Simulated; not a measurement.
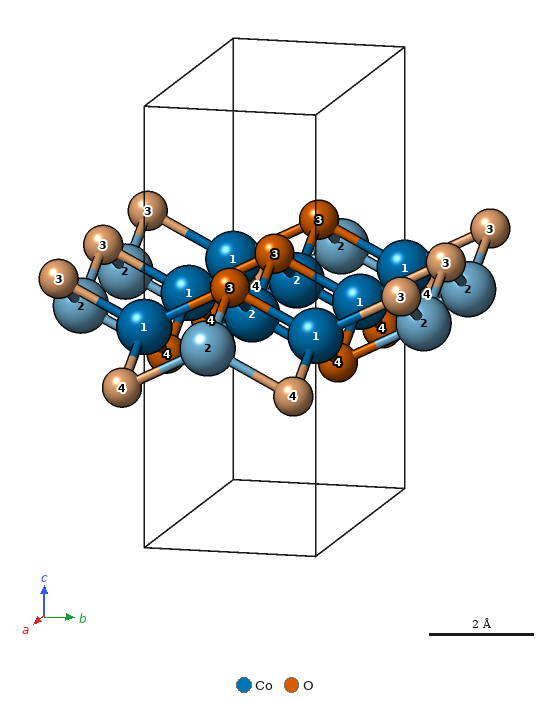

**Figure 1.** The structure as given in the input (ball-and-stick view of the 2 × 1 repeat of the cell, with the vacuum cut short, seen slightly off an axis; neighbours outside the cell are drawn fainter; atoms are numbered from 1 in the order of the input). An atom can appear more than once, as a periodic image. Near neighbours in the periodic cell (some may lie outside the picture): Co has 4 O at 1.92 Å; O has 4 Co at 1.92 Å.

**Single-point calculation of CoO**

CoO (slab, 4 atoms in the cell), computed with DFT, PBE, dispersion d3bj, plane waves, PAW.

The run did not end well. Figures and captions count atoms from 1; the log counts them from 0 in places.

## Output
```
Engine: dft, x86_64-unknown-linux-gnu
Pseudopotentials: kind: paw
Pseudopotential: Co, paw, valence charge 17, recommended cutoff 420 eV (normal), Co.paw
Pseudopotential: O, paw, valence charge 6, recommended cutoff 420 eV (normal), O.paw
Functional definition: PBE
  parameter kappa = 0.804
  parameter beta = 0.06672455060314922
  exchange = pbe_x(kappa = kappa, mu = beta*pi^2/3)
  correlation = pbe_c(beta = beta)
Crystal: 4 atoms, lattice volume = 352.943 Å³
Basis set: ecut = 450 eV, 7619 PW (Γ), exchange–correlation on 48×48×432 points (8 copies of the dense FFT grid, shifted against one another)
Bands: 32, of which v1, the nominal top of the filled ones, is band 23 counted from 1 (22 counted from 0)
Symmetry: 4 space group operations
Space group: Pmm2 (ITA 25), of the structure as read, at distance tolerance 7.1e-5 Å
Magnetic group: BNS 25.57 (UNI 155), of the structure as read, at distance tolerance 7.1e-5 Å
k-points: 49 of 144
Non-local potential: Co, projectors of the file, l = 0: 3, l = 1: 2, l = 2: 3, l = 3: 1
Non-local potential: O, projectors of the file, l = 0: 2, l = 1: 2, l = 2: 1
PAW form: soft (Blöchl's): semilocal exchange-correlation on the pseudo side does not see the compensation charge
PAW one-centre angular grid: Co, 590 points (default); XC on 64 Gauss nodes
PAW one-centre angular grid: O, 110 points (default); XC on 64 Gauss nodes
Initial density: superposition of atomic densities (neutral atoms: chi_scale 0, normalization atom)
Starting moments: Σ|m| = 6 μB on 4 of 4 sites
Initial wavefunctions: pseudopotential atomic-orbital guess
Functional: x = pbe(κ = 0.804, μ = 0.2195149727645171), c = pbe(β = 0.06672455060314922)
SCF iter   1: F=—  HF=-11377.384074 eV  |F-HF|=—  |Δ(HF+E_count)|=         —  Δρ=3.93e-2 (↑3.93e-2 ↓3.53e-2)  dr2=1.54e0  dr2_m=4.03e0  M=2.283 μB ∫|m|=2.470 μB  β_m=0.30  ethr=3.10e-3  ⟨swp⟩=13.5  Hψ=23118  notcnv=0  defer=117
Mixer restart at iter 1: flushing history
preconditioner: auto → LDOS  [metal: Δε(μ)=0.015 eV  Ē_g=10.549 eV  σ=0.100 eV  W_gap=0.08  n_scr=46 (ndim 8)  ℏωp=10.8 eV  f_vac=0.834  D(μ)=4.80/eV (n_scr^D=14)]
spin=Collinear: LDOS preconditioning applied to the charge; magnetization (m = ρ↑ − ρ↓) channel mixes plain (no charge-response kernel on spin).
SCF iter   2: F=—  HF=-11380.500317 eV  |F-HF|=—  |Δ(HF+E_count)|=    3.12e0  Δρ=2.90e-2 (↑2.90e-2 ↓2.58e-2)  dr2=6.23e-1  dr2_m=2.22e0  M=2.139 μB ∫|m|=2.292 μB  β_m=0.65  ethr=3.10e-3  ⟨swp⟩=2.7  Hψ=5884  notcnv=0  defer=354
SCF iter   3: F=—  HF=-11383.837565 eV  |F-HF|=—  |Δ(HF+E_count)|=    3.34e0  Δρ=1.02e-2 (↑8.20e-3 ↓1.02e-2)  dr2=1.53e-1  dr2_m=2.10e-1  M=1.982 μB ∫|m|=2.142 μB  β_m=0.66  ethr=1.35e-3  ⟨swp⟩=4.5  Hψ=7087  notcnv=0  defer=356
SCF iter   4: F=—  HF=-11383.842812 eV  |F-HF|=—  |Δ(HF+E_count)|=   5.25e-3  Δρ=7.34e-3 (↑7.34e-3 ↓7.25e-3)  dr2=5.44e-3  dr2_m=1.70e-1  M=1.922 μB ∫|m|=2.191 μB  β_m=0.83  ethr=3.32e-4  ⟨swp⟩=3.6  Hψ=7723  notcnv=0  defer=340
SCF iter   5: F=—  HF=-11383.860718 eV  |F-HF|=—  |Δ(HF+E_count)|=   1.79e-2  Δρ=6.66e-3 (↑6.19e-3 ↓6.66e-3)  dr2=1.03e-2  dr2_m=1.29e-1  M=1.904 μB ∫|m|=2.339 μB  β_m=0.41  ethr=1.18e-5  ⟨swp⟩=3.4  Hψ=7719  notcnv=0  defer=340
SCF iter   6: F=—  HF=-11383.859093 eV  |F-HF|=—  |Δ(HF+E_count)|=   1.62e-3  Δρ=2.09e-3 (↑2.09e-3 ↓1.90e-3)  dr2=1.02e-2  dr2_m=7.77e-3  M=1.874 μB ∫|m|=2.606 μB  β_m=0.64  ethr=1.18e-5  ⟨swp⟩=3.5  Hψ=7584  notcnv=0  defer=340
SCF iter   7: F=—  HF=-11383.857762 eV  |F-HF|=—  |Δ(HF+E_count)|=   1.33e-3  Δρ=1.81e-3 (↑1.81e-3 ↓1.68e-3)  dr2=2.25e-4  dr2_m=9.70e-3  M=1.857 μB ∫|m|=2.810 μB  β_m=0.82  ethr=1.18e-5  ⟨swp⟩=3.1  Hψ=7608  notcnv=0  defer=338
SCF iter   8: F=—  HF=-11383.858071 eV  |F-HF|=—  |Δ(HF+E_count)|=   3.09e-4  Δρ=1.33e-4 (↑1.21e-4 ↓1.33e-4)  dr2=2.50e-5  dr2_m=3.92e-5  M=1.865 μB ∫|m|=2.743 μB  β_m=0.91  ethr=4.90e-7  ⟨swp⟩=3.4  Hψ=7332  notcnv=0  defer=336
SCF iter   9: F=—  HF=-11383.858182 eV  |F-HF|=—  |Δ(HF+E_count)|=   1.11e-4  Δρ=1.21e-4 (↑1.21e-4 ↓5.04e-5)  dr2=1.93e-5  dr2_m=2.13e-5  M=1.865 μB ∫|m|=2.745 μB  β_m=0.87  ethr=5.45e-8  ⟨swp⟩=3.3  Hψ=6318  notcnv=0  defer=336
SCF iter  10: F=—  HF=-11383.858191 eV  |F-HF|=—  |Δ(HF+E_count)|=   8.79e-6  Δρ=3.23e-5 (↑1.82e-5 ↓3.23e-5)  dr2=1.49e-6  dr2_m=1.72e-6  M=1.865 μB ∫|m|=2.750 μB  β_m=0.87  ethr=4.20e-8  ⟨swp⟩=2.5  Hψ=5444  notcnv=0  defer=336
SCF iter  11: F=—  HF=-11385.751101 eV  |F-HF|=—  |Δ(HF+E_count)|=         —  Δρ=6.42e-2 (↑6.38e-2 ↓6.42e-2)  dr2=1.01e-1  dr2_m=1.32e1  M=4.624 μB ∫|m|=4.634 μB  β_m=1.00  ethr=3.25e-9  ⟨swp⟩=3.4  Hψ=7059  notcnv=0  defer=336
Mixer restart at iter 11: flushing history
SCF iter  12: F=—  HF=-11383.849244 eV  |F-HF|=—  |Δ(HF+E_count)|=         —  Δρ=2.31e-2 (↑1.83e-2 ↓2.31e-2)  dr2=3.19e-1  dr2_m=1.29e0  M=3.235 μB ∫|m|=3.286 μB  β_m=0.87  ethr=1.09e-4  ⟨swp⟩=3.6  Hψ=7674  notcnv=0  defer=338
Mixer restart at iter 12: flushing history
SCF iter  13: F=—  HF=-11383.795280 eV  |F-HF|=—  |Δ(HF+E_count)|=   5.40e-2  Δρ=1.30e-2 (↑1.30e-2 ↓1.18e-2)  dr2=3.23e-2  dr2_m=4.79e-1  M=2.676 μB ∫|m|=2.738 μB  β_m=0.93  ethr=1.09e-4  ⟨swp⟩=3.2  Hψ=7964  notcnv=0  defer=359
SCF iter  14: F=—  HF=-11383.849449 eV  |F-HF|=—  |Δ(HF+E_count)|=   5.42e-2  Δρ=1.08e-2 (↑2.78e-3 ↓1.08e-2)  dr2=3.04e-1  dr2_m=7.20e-2  M=2.146 μB ∫|m|=2.208 μB  β_m=0.86  ethr=7.02e-5  ⟨swp⟩=3.0  Hψ=7337  notcnv=0  defer=357
SCF iter  15: F=—  HF=-11383.812903 eV  |F-HF|=—  |Δ(HF+E_count)|=   3.65e-2  Δρ=5.16e-3 (↑5.16e-3 ↓4.50e-3)  dr2=6.78e-3  dr2_m=7.28e-2  M=2.042 μB ∫|m|=2.105 μB  β_m=0.93  ethr=7.02e-5  ⟨swp⟩=3.0  Hψ=7474  notcnv=0  defer=341
SCF iter  16: F=—  HF=-11383.820157 eV  |F-HF|=—  |Δ(HF+E_count)|=         —  Δρ=6.03e-3 (↑5.73e-3 ↓6.03e-3)  dr2=1.15e-3  dr2_m=1.11e-1  M=2.043 μB ∫|m|=2.112 μB  β_m=0.93  ethr=1.47e-5  ⟨swp⟩=3.0  Hψ=7092  notcnv=0  defer=333
Mixer restart at iter 16: flushing history
SCF iter  17: F=—  HF=-11383.833412 eV  |F-HF|=—  |Δ(HF+E_count)|=         —  Δρ=7.03e-3 (↑7.03e-3 ↓6.95e-3)  dr2=1.50e-3  dr2_m=1.57e-1  M=1.999 μB ∫|m|=2.110 μB  β_m=0.93  ethr=2.50e-6  ⟨swp⟩=3.1  Hψ=7285  notcnv=0  defer=333
Mixer restart at iter 17: flushing history
SCF iter  18: F=—  HF=-11383.848925 eV  |F-HF|=—  |Δ(HF+E_count)|=         —  Δρ=8.02e-3 (↑7.63e-3 ↓8.02e-3)  dr2=2.24e-3  dr2_m=1.97e-1  M=1.939 μB ∫|m|=2.157 μB  β_m=0.93  ethr=2.50e-6  ⟨swp⟩=3.1  Hψ=7243  notcnv=0  defer=332
Mixer restart at iter 18: flushing history
SCF iter  19: F=—  HF=-11383.855152 eV  |F-HF|=—  |Δ(HF+E_count)|=   6.23e-3  Δρ=6.49e-3 (↑6.49e-3 ↓6.25e-3)  dr2=3.15e-3  dr2_m=1.30e-1  M=1.902 μB ∫|m|=2.284 μB  β_m=0.30  ethr=2.50e-6  ⟨swp⟩=3.6  Hψ=8038  notcnv=0  defer=330
SCF iter  20: F=—  HF=-11383.863054 eV  |F-HF|=—  |Δ(HF+E_count)|=   7.90e-3  Δρ=4.68e-3 (↑4.04e-3 ↓4.68e-3)  dr2=1.41e-2  dr2_m=5.51e-2  M=1.888 μB ∫|m|=2.519 μB  β_m=0.39  ethr=2.50e-6  ⟨swp⟩=4.0  Hψ=8451  notcnv=0  defer=338
SCF iter  21: F=—  HF=-11383.858525 eV  |F-HF|=—  |Δ(HF+E_count)|=   4.53e-3  Δρ=1.92e-3 (↑1.92e-3 ↓1.55e-3)  dr2=6.57e-4  dr2_m=9.47e-3  M=1.856 μB ∫|m|=2.803 μB  β_m=0.74  ethr=2.50e-6  ⟨swp⟩=4.0  Hψ=8487  notcnv=0  defer=341
SCF iter  22: F=—  HF=-11383.858088 eV  |F-HF|=—  |Δ(HF+E_count)|=   4.37e-4  Δρ=6.84e-4 (↑6.21e-4 ↓6.84e-4)  dr2=9.14e-5  dr2_m=1.34e-3  M=1.867 μB ∫|m|=2.715 μB  β_m=0.87  ethr=1.43e-6  ⟨swp⟩=2.9  Hψ=6850  notcnv=0  defer=337
SCF iter  23: F=—  HF=-11383.858200 eV  |F-HF|=—  |Δ(HF+E_count)|=         —  Δρ=1.54e-4 (↑1.54e-4 ↓8.50e-5)  dr2=4.69e-5  dr2_m=2.79e-5  M=1.866 μB ∫|m|=2.744 μB  ethr=1.99e-7  ⟨swp⟩=3.4  Hψ=7218  notcnv=0  defer=337
Mixer restart at iter 23: flushing history
SCF iter  24: F=—  HF=-11383.858198 eV  |F-HF|=—  |Δ(HF+E_count)|=         —  Δρ=3.06e-5 (↑2.07e-5 ↓3.06e-5)  dr2=4.50e-7  dr2_m=2.09e-6  M=1.865 μB ∫|m|=2.752 μB  β_m=0.87  ethr=3.25e-9  ⟨swp⟩=4.8  Hψ=9676  notcnv=0  defer=315
SCF iter  25: F=—  HF=-11383.858198 eV  |F-HF|=—  |Δ(HF+E_count)|=   5.43e-8  Δρ=1.53e-5 (↑1.53e-5 ↓8.00e-6)  dr2=2.29e-7  dr2_m=4.23e-7  M=1.865 μB ∫|m|=2.751 μB  β_m=0.93  ethr=9.79e-10  ⟨swp⟩=3.4  Hψ=7552  notcnv=0  defer=316
SCF iter  26: F=—  HF=-11383.858199 eV  |F-HF|=—  |Δ(HF+E_count)|=   2.32e-7  Δρ=1.28e-5 (↑4.02e-6 ↓1.28e-5)  dr2=4.40e-7  dr2_m=1.95e-7  M=1.865 μB ∫|m|=2.751 μB  β_m=0.97  ethr=4.99e-10  ⟨swp⟩=2.9  Hψ=6052  notcnv=0  defer=329
SCF iter  27: F=—  HF=-11383.858199 eV  |F-HF|=—  |Δ(HF+E_count)|=   6.26e-7  Δρ=3.25e-6 (↑8.62e-7 ↓3.25e-6)  dr2=2.35e-8  dr2_m=9.48e-9  M=1.865 μB ∫|m|=2.751 μB  β_m=0.92  ethr=4.99e-10  ⟨swp⟩=3.0  Hψ=5811  notcnv=0  defer=317
iter 28 met the thresholds in force, and the SCF goes on: an eigenvalue changes by 5.76 meV, over its tolerance of 0.50 meV (output.eigenvalues, Limitations)
SCF iter  28: F=-11383.858199 eV  HF=-11383.858199 eV  |F-HF|=2.00e-8  |Δ(HF+E_count)|=   1.52e-8  Δρ=1.60e-6 (↑1.11e-6 ↓1.60e-6)  dr2=1.84e-8  dr2_m=3.61e-10  M=1.865 μB ∫|m|=2.751 μB  β_m=0.84  ethr=5.11e-11  ⟨swp⟩=17.9  Hψ=20537  notcnv=0
iter 29 met the thresholds in force, and the SCF goes on: an eigenvalue changes by 4.34 meV, over its tolerance of 0.50 meV (output.eigenvalues, Limitations)
SCF iter  29: F=-11383.858199 eV  HF=-11383.858199 eV  |F-HF|=6.63e-9  |Δ(HF+E_count)|=   2.77e-8  Δρ=4.27e-7 (↑4.10e-7 ↓4.27e-7)  dr2=1.75e-9  dr2_m=2.59e-11  M=1.865 μB ∫|m|=2.751 μB  β_m=1.00  ethr=4.01e-11  ⟨swp⟩=6.8  Hψ=11972  notcnv=0
Mixer restart at iter 29: flushing history
SCF iter  30: F=-11383.858199 eV  HF=-11383.858199 eV  |F-HF|=2.63e-9  |Δ(HF+E_count)|=   8.56e-9  Δρ=4.84e-7 (↑4.24e-7 ↓4.84e-7)  dr2=2.64e-9  dr2_m=9.50e-12  M=1.865 μB ∫|m|=2.751 μB  ethr=3.81e-12  ⟨swp⟩=6.2  Hψ=11770  notcnv=0
SCF 1 converged in 30 iterations: F = -11383.858199 eV  dr2 = 2.64e-9
  greatest PAW one-centre occupation: 1.003 electrons in one spin orbital (limit 2), on the Co atom at site 1 (counted from 0), in its partial waves of l = 1
SCF converged after 30 iterations
an eigenvalue changed by more than its tolerance at an iteration that met the thresholds in force, so the SCF went on 2 times, its first undamped step at iteration 29: the last check found none over its tolerance
Magnetization: 1.8651 μB (23.9326 up, 22.0674 down)
Absolute magnetization: 2.8837 μB (∫|ρ↑−ρ↓|, with the PAW one-centre terms)
Spin contamination: 0.5783 ħ² per cell (⟨S²⟩ above its minimum at these occupations)
Per-site moments (μB) at R_I (Å): [(-0.2876258530016464, 0.7920610223701332), (1.8539160820038307, 0.7920610223701332), (0.1250716589400138, 0.7920610223701332), (0.1250718272110967, 0.7920610223701332)]
Free energy (F): -11383.858199 eV
Harris-Foulkes:  -11383.858199 eV  (|F-HF|=2.63e-9)
Internal energy: -11383.844193 eV  (E = F + TS)
E sigma→0 (E₀):  -11383.851196 eV
Entropy (-TS):   -0.014007 eV (-3.502 meV/atom)
Fermi energy:    -5.054191 eV
--- Per-component energies (eV) ---
  E_band       = -1497.253935
  E_kinetic    = 1247.290701
  E_local      = -117888.804199  (includes V_loc(G=0)·N_el)
  E_nonlocal   = 1023.238154
  E_hartree    = 57885.552931
  E_xc         = -460.208352
  E_vxc        = -591.544589  (∫ρ·V_xc dr)
  E_paw        = -3352.727217  (= ΣΔE_a)
  E_vpaw       = -1058.546381  (= ΣTr[D̂ρ^β])
  E_aug_tail   = 0.004143  (compensation charges beyond the density's cutoff)
  E_ewald      = 50162.215272
  E_disp       = -0.405626  (pairwise vdW)
  E_smearing   = -0.014007  (= −TS)
  E_closure    = -0.000000  (closes the sum)
  Σ components = -11383.858199   (vs F -11383.858199, Δ=0.00e0)
--- Forces (eV/Å), atoms counted from 1 ---
  atom   1  Co     0.00000000     0.00000000     0.00000012
  atom   2  Co     0.00000000     0.00000000    -0.00000013
  atom   3  O      0.00000000     0.00000000     0.37668169
  atom   4  O      0.00000000     0.00000000    -0.37666742
  max |Σ_I F_I| component: 1.43e-5 eV/Å
--- 2D stress c σ (N/m, compression-positive) ---
        2.934391       0.000000       0.000000
        0.000000       2.934394       0.000000
        0.000000       0.000000       0.000000
  P = ½ c Tr σ = 2.9344 N/m
--- Band table (eV; the first three rows and the last of 98) ---
  k-point 0 ↑: bands = ["-101.8179", "-100.1645", "-65.4510", "-65.4510", "-64.4622", "-63.7216", "-63.7216", "-63.0591", "-25.7850", "-25.0524", "-11.7353", "-11.6614", "-11.6614", "-11.5381", "-11.1927", "-11.1927", "-9.8227", "-6.6899", "-6.5513", "-6.1693", "-6.1693", "-5.8108", "-5.6174", "-4.4197", "-4.4197", "-4.3698", "-3.6209", "-1.2588 (-1.2588°)", "-0.0058 (-0.0394°)", "0.1713", "0.5709", "0.7760"]
  k-point 1 ↑: bands = ["-101.8178", "-100.1646", "-65.4510", "-65.4506", "-64.4622", "-63.7226", "-63.7221", "-63.0591", "-25.7589", "-25.0504", "-11.8479", "-11.6887", "-11.6734", "-11.3672", "-11.2176", "-11.2144", "-9.7504", "-6.8044", "-6.5763", "-6.2878", "-6.2135", "-5.7274", "-5.6212", "-4.5484", "-4.4252", "-4.3146", "-3.4804", "-1.1482 (-1.1482°)", "0.0813 (0.0483°)", "0.2665", "0.6576", "0.8764"]
  k-point 2 ↑: bands = ["-101.8177", "-100.1646", "-65.4510", "-65.4494", "-64.4620", "-63.7251", "-63.7233", "-63.0591", "-25.6848", "-25.0475", "-12.0531", "-11.7014", "-11.5865", "-11.3713", "-11.2834", "-11.0756", "-9.5493", "-7.0819", "-6.6777", "-6.5329", "-6.3140", "-5.6594", "-5.5887", "-4.7269", "-4.4408", "-4.2963", "-3.0810", "-0.8529 (-0.8529°)", "0.3418 (0.3108°)", "0.5453", "0.9170", "1.1683"]
  k-point 48 ↓: bands = ["-100.5353", "-99.4640", "-64.0965", "-64.0965", "-63.4670", "-63.0037", "-63.0037", "-62.4453", "-24.7631", "-24.7631", "-12.7979", "-12.7414", "-11.2172", "-10.8891", "-9.7170", "-9.7170", "-7.2071", "-7.2071", "-6.9189", "-6.6736", "-5.8785", "-5.3885", "-5.3885", "-4.8341", "-4.8162", "-4.7207", "1.5087", "1.5088", "4.1865", "4.3623", "4.3695", "4.4688"]
  ° read free of the cell's end (the report's vacuum.weakly_bound_levels)
Error: SIGTERM received: cancelled ahead of the end of the searches for a lower state and the checks behind the self-consistent cycle: the result that stood is reported, with what was made of it, and may lie above the state on which the run would have ended. A resume of [file] goes on from the state saved last, or from a result that was left at `state.next`, and makes the searches and checks that nothing else bars: give the resume the same folder of runs
Name the folder of runs with --runs-dir
```

The run was set up as follows.

## The input
```yaml
crystal:
  lattice:
    - [3.4299803318, 0.0, 0.0]
    - [0.0, 3.4299803318, 0.0]
    - [0.0, 0.0, 30.0]
  atoms:
    - { symbol: Co, position: [0.0, 0.0, 0.5], spin: 1.0 }
    - { symbol: Co, position: [0.5, 0.5, 0.5], spin: 2.0 }
    - { symbol: O, position: [0.0, 0.5, 0.5287861235], spin: 1.0 }
    - { symbol: O, position: [0.5, 0.0, 0.4712138765], spin: -2.0 }
  periodic: [true, true, false]
basis:
  ecutwfc: "450 eV"
kpoints:
  mp_grid: { grid: [12, 12, 1] }
hamiltonian:
  xc: pbe
  dispersion: d3bj
scf:
  occupations: { method: gaussian, width: 0.1 }
output:
  forces: true
  eigenvalues: true
  stress: true
magnetization:
  spin_polarized: true
```

Launch command:
```bash
dft run input.yaml --threads 2 --pin off --max-ram 5120MiB --backend cpu --events-out ev --progress --plain --runs-dir out
```

## What the run reported

- outcome: stopped at the time limit
- electrons treated: 46
- free energy: −11383.8582 eV
- Fermi energy: −5.054 eV
- net moment of the cell: 1.87 μB
- integrated absolute moment: 2.88 μB
- largest force (length of the vector): 0.377 eV/Å
- hardware: 2 threads of Intel Xeon (Granite Rapids), 32 GiB of memory available, shared host
- wall time: 88 s (CPU time 2.9 min)
- peak memory: 1.6 GiB

## What went wrong

Settings chosen away from the usual ones: basis.ecutwfc set to 450 eV (from 420). The run was cut off by its time limit, so the output is incomplete. Warnings of the run: the search outside the symmetry group is no proof of a minimum.
